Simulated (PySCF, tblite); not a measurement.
# PH3O3: metal-cation adducts

Aim: compute the metal-cation adducts of PH3O3 (`OP(O)O`).

Programs: tblite 0.8.0 and PySCF 2.14.0, with routines of our own; each step states its level. All values are computed. Atoms count from 0.

## 1. The starting structure

7 atoms, charge 0, multiplicity 1; geometry from: start built from the parent or by distance geometry.

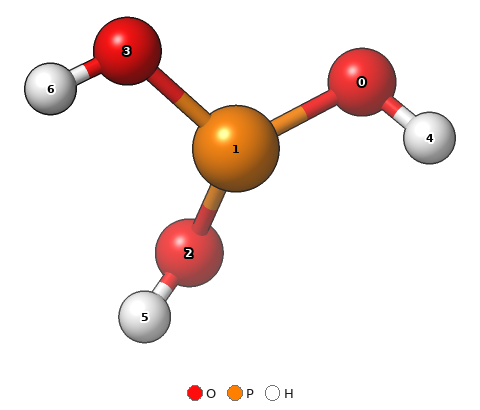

The starting geometry (oxygen red, phosphorus orange, hydrogen white).

## 2. Geometry optimisation with GFN2-xTB

The job: settings as JSON, then the geometry in Å.

```
{"job": {"kind": "relax", "xc": "GFN2-xTB", "basis": "xTB"}, "charge": 0, "multiplicity": 1}
O     -1.254900    -0.869600    -0.890900
P     -0.166400    -0.193500     0.216900
O      0.048600     1.467700    -0.017300
O      1.307700    -1.076400     0.365300
H     -2.193300    -0.649400    -0.550700
H      0.277500     1.973300     0.773700
H      1.987500    -0.642300     0.948400
```

Command:

```bash
> OMP_NUM_THREADS=1 python redox_run.py task.json out
```

One launch serves the whole session: the jobs run in the order shown.

What it wrote:

```text
step      E/eV     max force
  0    -442.74274    6.204
  1    -443.37932    3.274
  2    -443.96322    2.744
  3    -444.24622    2.184
  4    -444.57395    1.525
  5    -444.62091    0.492
  6    -444.63515    0.374
  7    -444.65021    0.475
  8    -444.66948    0.546
  9    -444.67860    0.288
 10    -444.68227    0.238
 11    -444.68498    0.207
 12    -444.68825    0.275
 13    -444.69128    0.258
 14    -444.69299    0.134
 15    -444.69388    0.093
 16    -444.69482    0.124
 17    -444.69620    0.177
 18    -444.69754    0.157
 19    -444.69849    0.101
 20    -444.69933    0.107
 21    -444.70077    0.163
 22    -444.70346    0.296
 23    -444.70720    0.361
 24    -444.71064    0.264
 25    -444.71261    0.126
 26    -444.71276    0.137
 27    -444.71336    0.080
 28    -444.71371    0.084
 29    -444.71447    0.100
 30    -444.71487    0.052
 31    -444.71511    0.037
 32    -444.71520    0.047
 33    -444.71533    0.059
 34    -444.71574    0.077
 35    -444.71672    0.113
 36    -444.71771    0.171
 37    -444.71891    0.147
 38    -444.72135    0.164
 39    -444.72062    0.703
 40    -444.72385    0.321
 41    -444.72605    0.236
 42    -444.73026    0.198
 43    -444.67734    1.907
 44    -444.73570    0.138
 45    -444.73856    0.113
 46    -444.73744    0.874
 47    -444.74344    0.210
 48    -444.74510    0.209
 49    -444.74682    0.572
 50    -444.75027    0.204
 51    -444.75226    0.151
 52    -444.75635    0.258
 53    -444.75810    0.132
 54    -444.75944    0.193
 55    -444.76026    0.129
 56    -444.76121    0.119
 57    -444.76169    0.169
 58    -444.76253    0.188
 59    -444.76333    0.120
 60    -444.76505    0.121
 61    -444.76393    0.504
 62    -444.76971    0.267
 63    -444.77269    0.243
 64    -444.72064    1.659
 65    -444.77467    0.272
 66    -444.77596    0.212
 67    -444.77492    0.584
 68    -444.77757    0.136
 69    -444.77821    0.077
 70    -444.77866    0.146
 71    -444.77903    0.149
 72    -444.77977    0.097
 73    -444.78051    0.075
 74    -444.78115    0.073
 75    -444.78190    0.120
 76    -444.78267    0.080
 77    -444.78267    0.357
 78    -444.78367    0.120
 79    -444.78408    0.073
 80    -444.78533    0.202
 81    -444.78590    0.180
 82    -444.78675    0.067
 83    -444.78706    0.087
 84    -444.78718    0.030
 85    -444.78724    0.021
 86    -444.78728    0.016
 87    -444.78732    0.020
 88    -444.78735    0.013
 89    -444.78736    0.005
```

Hardware: 1 thread of AMD EPYC 9B45, shared host.

Step by step: (not every step is listed) (the energy doesn't fall at every step)

```
step  energy from step 0 (eV)  largest force (eV/Å)
   0                   0.0000                6.2040
   1                  -0.6366                3.2736
   2                  -1.2205                2.7436
   3                  -1.5035                2.1836
   4                  -1.8312                1.5252
   5                  -1.8782                0.4924
   6                  -1.8924                0.3737
   7                  -1.9075                0.4751
   8                  -1.9267                0.5457
  15                  -1.9511                0.0931
  22                  -1.9607                0.2957
  29                  -1.9717                0.1000
  36                  -1.9750                0.1707
  43                  -1.9346                1.9068
  50                  -2.0075                0.2037
  57                  -2.0189                0.1692
  64                  -1.9779                1.6593
  71                  -2.0363                0.1488
  78                  -2.0409                0.1201
  84                  -2.0444                0.0301
  85                  -2.0445                0.0209
  86                  -2.0445                0.0162
  87                  -2.0446                0.0196
  88                  -2.0446                0.0129
  89                  -2.0446                0.0051
```

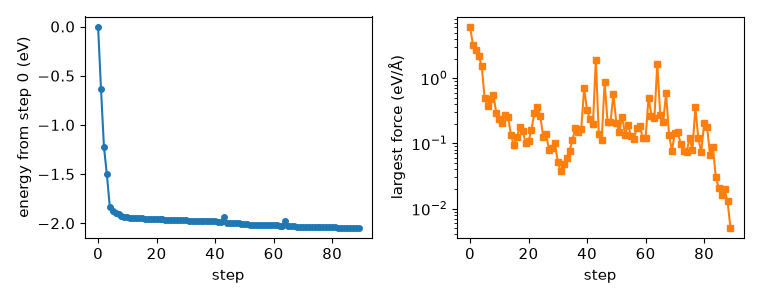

Energy and force, step by step.

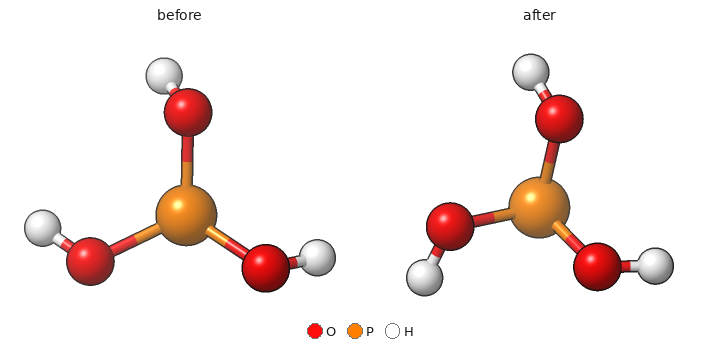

Before and after, at one scale.

Distances of close pairs at the start and the end, largest changes first:

```csv
bond,before (Å),after (Å),change (Å)
P1–O3,1.725,1.632,-0.093
O0–H4,1.022,0.955,-0.067
O0–P1,1.694,1.632,-0.062
P1–O2,1.691,1.632,-0.059
O3–H6,0.995,0.955,-0.040
O2–H5,0.966,0.955,-0.011
```

The end geometry stands in the next job.

## 3. Infrared spectrum with GFN2-xTB

The job: settings as JSON, then the geometry in Å.

```
{"job": {"kind": "ir", "xc": "GFN2-xTB", "basis": "xTB"}, "charge": 0, "multiplicity": 1}
O     -0.906174    -0.861821    -0.590297
P     -0.199286    -0.064169     0.645653
O     -0.183909     1.421367    -0.029883
O      1.346226    -0.473075     0.317126
H     -1.856068    -0.766882    -0.630051
H      0.210167     2.099417     0.515649
H      1.595711    -1.345027     0.617240
```

What it wrote:

```text
mode    cm-1     km/mol
  1     235.9     97.82
  2     237.5    100.29
  3     248.2    170.14
  4     362.2      5.72
  5     362.5      6.03
  6     453.8      0.50
  7     766.4    268.88
  8     766.6    269.42
  9     812.7      0.93
 10     922.0    164.58
 11     922.7    161.21
 12     924.1    321.86
 13    3646.9     39.62
 14    3648.4     40.11
 15    3649.0     45.10
ZPE 107.420  H(298)-E 124.835  G(298)-E 36.148 kJ/mol  S 297.46 J/(mol K)
```

Hardware: 1 thread of AMD EPYC 9B45, shared host.

Which atoms move in the most intense modes:

```csv
cm⁻¹,km/mol,atoms
236,97.8,"H6 54 %, H5 29 %"
238,100.3,"H4 38 %, H5 37 %, H6 11 %"
248,170.1,"H4 46 %, H6 23 %, H5 22 %"
766,268.9,"O0 37 %, P1 34 %, O3 18 %"
767,269.4,"O2 36 %, P1 34 %, O3 22 %"
922,164.6,"H5 64 %, H6 14 %"
923,161.2,"H6 42 %, H4 35 %"
924,321.9,"H4 36 %, H6 17 %, P1 15 %, O0 11 %"
```

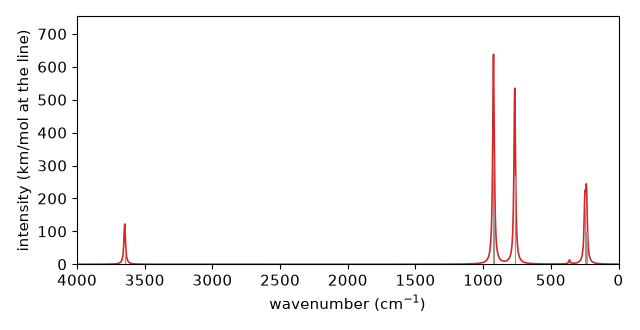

The infrared spectrum from these modes, unscaled. Lines are broadened to a width of 14 cm⁻¹ (Lorentzian).

## 4. Geometry optimisation at PBE0-D3(BJ)/def2-SVP

The job, as its differences from that of step 3:

```diff
@@ -1,2 +1,2 @@
-{"job": {"kind": "ir", "xc": "GFN2-xTB", "basis": "xTB"}, "charge": 0, "multiplicity": 1}
+{"job": {"xc": "PBE0", "basis": "def2-SVP", "d3": "d3bj", "grid": 1, "kind": "geom"}, "charge": 0, "multiplicity": 1}
 O     -0.906174    -0.861821    -0.590297
```

What it wrote:

```text
step   0  E = -568.22901263  max force = 0.013114
step   1  E = -568.23065815  max force = 0.001980
step   2  E = -568.23109691  max force = 0.003460
step   3  E = -568.23116251  max force = 0.000812
step   4  E = -568.23116432  max force = 0.000246
optimisation converged
```

Run time: 4.3 s. Hardware: 1 thread of AMD EPYC 9B45, shared host.

Relaxation path:

```csv
step,energy from step 0 (eV),largest force component (eV/Å)
0,0.0000,0.6743
1,-0.0448,0.1018
2,-0.0567,0.1779
3,-0.0585,0.0418
4,-0.0586,0.0126
```

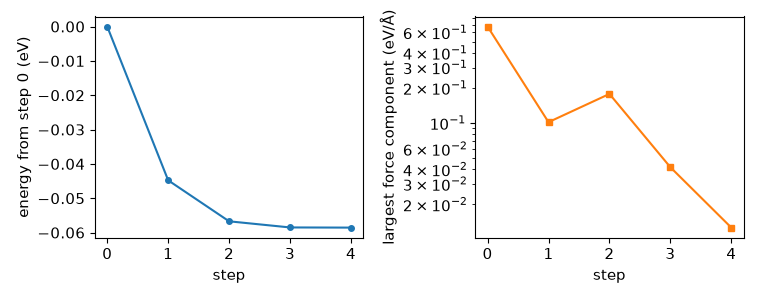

Energy and largest force along the relaxation.

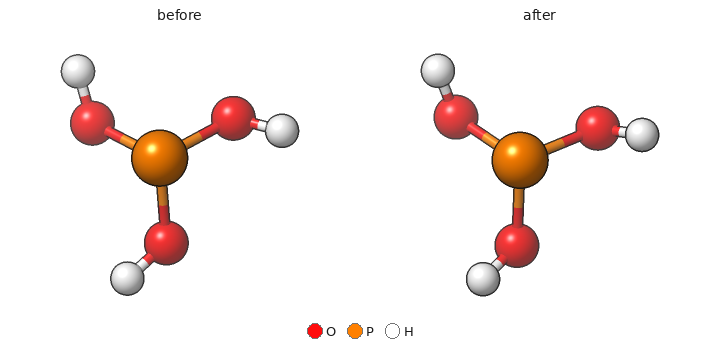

The geometry before (left) and after (right).

Distances of close pairs at the start and the end, largest changes first:

```
 bond  before (Å)  after (Å)  change (Å)
P1–O3       1.632      1.643      +0.011
O0–P1       1.632      1.643      +0.011
P1–O2       1.632      1.643      +0.011
O3–H6       0.955      0.964      +0.009
O2–H5       0.955      0.964      +0.009
O0–H4       0.955      0.964      +0.009
```

The final coordinates are the input of the step that follows.

```csv
at the end point,value
point group (found at 0.08 Å tolerance),C3
"rotational constants (GHz, main isotopes)","7.389, 7.366, 4.505"
dipole moment (D),2.78
```

## 5. Harmonic vibrations (PH₃O₃): PBE0-D3(BJ)/def2-SVP

The job: settings as JSON, then the geometry in Å.

```
{"job": {"xc": "PBE0", "basis": "def2-SVP", "d3": "d3bj", "grid": 2, "kind": "hessian"}, "charge": 0, "multiplicity": 1}
O     -0.973672    -0.727277    -0.700301
P     -0.161247    -0.063464     0.564514
O     -0.018610     1.460836    -0.032470
O      1.340276    -0.602470     0.170046
H     -1.921262    -0.734014    -0.521855
H      0.190540     2.078508     0.677731
H      1.548405    -1.399180     0.671798
```

What it wrote:

```text
coarse grid: 6744 points
cycle   1  E = -567.9395158017  dE =  6.742e-01  |g| = 1.058e+00  |ddm| = 2.785e+00
cycle   2  E = -567.6499148237  dE =  2.896e-01  |g| = 1.610e+00  |ddm| = 1.928e+00
cycle   3  E = -568.1487863749  dE = -4.989e-01  |g| = 5.927e-02  |ddm| = 1.254e+00
cycle   4  E = -568.1496425799  dE = -8.562e-04  |g| = 1.904e-02  |ddm| = 9.610e-02
cycle   5  E = -568.1497323852  dE = -8.981e-05  |g| = 3.255e-03  |ddm| = 2.891e-02
cycle   6  E = -568.1497344692  dE = -2.084e-06  |g| = 8.095e-04  |ddm| = 3.024e-03
final grid: 61672 points
cycle   7  E = -568.2311721695  dE = -1.897e-05  |g| = 5.894e-03  |ddm| = 1.916e-02
cycle   8  E = -568.2311656352  dE =  6.534e-06  |g| = 8.330e-03  |ddm| = 9.628e-03
cycle   9  E = -568.2311783520  dE = -1.272e-05  |g| = 3.830e-04  |ddm| = 5.841e-03
cycle  10  E = -568.2311783834  dE = -3.136e-08  |g| = 1.387e-04  |ddm| = 5.595e-04
cycle  11  E = -568.2311783864  dE = -3.046e-09  |g| = 6.240e-05  |ddm| = 1.428e-04
cycle  12  E = -568.2311783872  dE = -7.656e-10  |g| = 9.796e-06  |ddm| = 5.592e-05
cycle  13  E = -568.2311783872  dE = -1.558e-11  |g| = 8.383e-07  |ddm| = 1.017e-05
converged SCF energy = -568.2311783872

mode    cm-1
  1     135.8
  2     147.0
  3     276.6
  4     374.0
  5     375.2
  6     465.7
  7     850.6
  8     865.2
  9     865.6
 10     971.0
 11     972.1
 12    1043.3
 13    3892.9
 14    3893.4
 15    3895.0
ZPE 113.785  H(298)-E 131.548  G(298)-E 41.318 kJ/mol  S 302.63 J/(mol K)
```

It took 21 s on 1 thread of AMD EPYC 9B45, shared host; peak memory 1.1 GiB.

Zero-point energy 113.78 kJ/mol (xTB gave 107.42).

## 6. Single point (PH3O3): wB97X-D3(BJ)/def2-TZVP

Geometry: PBE0-D3(BJ)/def2-SVP.

The job, as its differences from that of step 5:

```diff
@@ -1,2 +1,2 @@
-{"job": {"xc": "PBE0", "basis": "def2-SVP", "d3": "d3bj", "grid": 2, "kind": "hessian"}, "charge": 0, "multiplicity": 1}
+{"job": {"kind": "sp", "xc": "wB97X", "basis": "def2-TZVP", "d3": "d3bj", "grid": 2}, "charge": 0, "multiplicity": 1}
 O     -0.973672    -0.727277    -0.700301
```

What it wrote:

```text
coarse grid: 6744 points
cycle   1  E = -568.8770292036  dE =  5.825e-01  |g| = 1.005e+00  |ddm| = 2.136e+00
cycle   2  E = -568.8552693729  dE =  2.176e-02  |g| = 1.114e+00  |ddm| = 1.015e+00
cycle   3  E = -569.0581591076  dE = -2.029e-01  |g| = 4.586e-02  |ddm| = 5.184e-01
cycle   4  E = -569.0587047738  dE = -5.457e-04  |g| = 9.885e-03  |ddm| = 4.829e-02
cycle   5  E = -569.0587530381  dE = -4.826e-05  |g| = 2.051e-03  |ddm| = 1.964e-02
cycle   6  E = -569.0587564830  dE = -3.445e-06  |g| = 7.446e-04  |ddm| = 6.515e-03
final grid: 61672 points
cycle   7  E = -569.0658554659  dE = -3.211e-05  |g| = 3.900e-03  |ddm| = 1.304e-02
cycle   8  E = -569.0658555503  dE = -8.441e-08  |g| = 3.636e-03  |ddm| = 3.118e-03
cycle   9  E = -569.0658575614  dE = -2.011e-06  |g| = 3.783e-04  |ddm| = 1.698e-03
cycle  10  E = -569.0658575950  dE = -3.361e-08  |g| = 7.232e-05  |ddm| = 3.996e-04
cycle  11  E = -569.0658575970  dE = -2.012e-09  |g| = 3.247e-05  |ddm| = 1.000e-04
converged SCF energy = -569.0658575970
```

Wall time 3.1 s (1 thread of AMD EPYC 9B45, shared host).

(Continued in part 2 of 3.)
